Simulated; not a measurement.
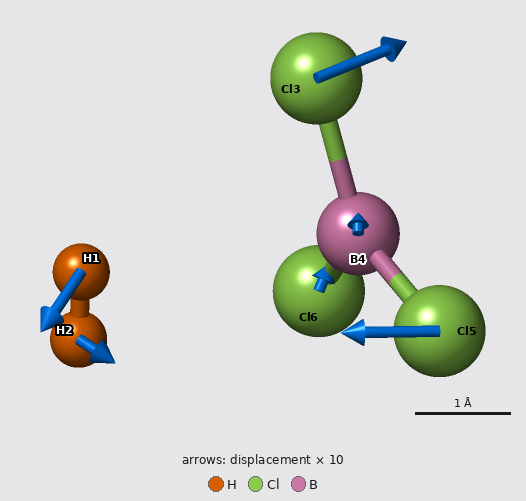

A relaxation of BH2Cl3. The starting structure is drawn; blue arrows show the displacements, 10 times their true length. The two geometries are superimposed by the best rigid fit.

The picture is a ball-and-stick view, seen at a tilt.

These are results of RKS PBE0-D4/def2-TZVP, not measurements. Settings: force threshold 0.005 eV/Å; at most 200 steps.

Q: What happened in the run?

A: Cl3 moves most after the best rigid fit: 0.12 Å. Largest moves by element: Cl 0.12 Å, H 0.09 Å, B 0.03 Å. Near-neighbour distances that change, for instance: H1–H2 0.768 → 0.746 Å, B4–Cl5 1.752 → 1.737 Å. After 9 accepted moves (11 points after the start) the energy has fallen by 0.45 kcal/mol. The largest force component goes from 0.6 to 0.00015 eV/Å. The line search rejected the trial steps at points 1, 8 of the run, counted from 0. The forces were under the threshold at step 5 (counted from 0), but the run went on from there.

Limits of the set-up: the start holds two separate molecules, 3.2 Å apart at their closest, whose relative position is a soft coordinate.

Cost: the PBE0-D4/def2-TZVP relaxation behind this (6 atoms in its input) needed 25 s of wall time on 4 threads of Arm Neoverse V1. Launch command: `dft run in.yaml --threads 4 --pin off --events-out ev --progress --plain --max-ram 9574MiB`. The host was shared with other jobs. The program was a development build.
